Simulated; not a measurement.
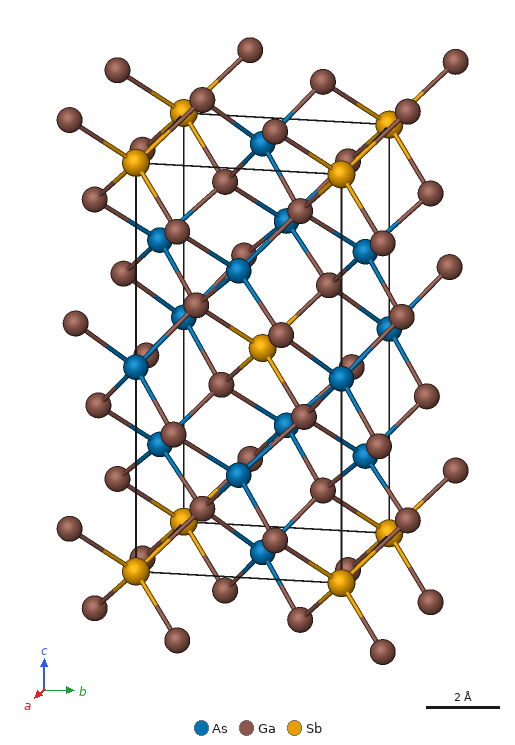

Drawn in the ball-and-stick manner and seen slightly off an axis. The parallelepiped is the conventional unit cell. Every bond is drawn to its end, so some atoms lie outside the box.

Ga₄SbAs₃, space group I-42m (No. 121), a = 5.787 Å, b = 5.787 Å, c = 11.557 Å, α = 90.00°, β = 90.00°, γ = 90.00°. Its origin is a structure type filled with these elements by a generator (whether the compound takes this form wasn't checked). Earlier steps of the study, as a rule a relaxation of our own, may have changed the cell and positions, so they can lie some per cent off the listed ones. It was the input of a calculation with the program.

This one geometry was computed with an electronic-structure code (DFT, plane waves, PAW) at five levels of theory: PBE0, PBE with spin-orbit coupling, r2SCAN, PBE and HSE06. It was relaxed beforehand with r2SCAN.

> Which level gives the highest pressure at this volume, and what does that say about its equilibrium volume?

Highest: PBE with spin-orbit coupling (2.5 GPa) and PBE (2.5 GPa), which points to the largest equilibrium volume. Lowest, with the smallest volume: PBE0 (0.2 GPa), r2SCAN (0.0 GPa) and HSE06 (0.4 GPa). Levels within 0.5 GPa of each other can't be told apart.

> How does the band gap change with the level of theory?

PBE with spin-orbit coupling: a gap of 0.06 eV, direct; PBE: a gap of 0.20 eV, direct; r2SCAN: a gap of 0.64 eV, direct; HSE06: a gap of 1.01 eV, direct; PBE0: a gap of 1.57 eV, direct.

> Collect the results in a table.

| level | cutoff (eV) | k-mesh of the run's cell | gap (eV) | pressure (GPa) |
| --- | --- | --- | --- | --- |
| PBE0 | 420 | 4×4×4 | 1.57 | 0.2 |
| PBE with spin-orbit coupling | 420 | 6×6×6 | 0.06 | 2.5 |
| r2SCAN | 500 | 6×6×6 | 0.64 | 0.0 |
| PBE | 420 | 6×6×6 | 0.20 | 2.5 |
| HSE06 | 420 | 4×4×4 | 1.01 | 0.4 |

Gaps are taken on the k-mesh, the band path or extra points of each run.

Timing: 5 timed runs behind this (inputs of 8 atoms) took 26 s to 5.2 min of wall time each (median 2 min), on 4 threads of Arm Neoverse V1. Among them: PBE band structure, 26 s; r2SCAN single point, 26 s; HSE06 single point, 5.1 min; PBE0 single point, 5.2 min. Launch command: `dft run input.yaml --threads 4 --pin off --max-ram 6451MiB --backend cpu --events-out ev --progress --plain --runs-dir out`. Each time covers all that its run computed. The hosts were shared with other jobs. The program was a development build.
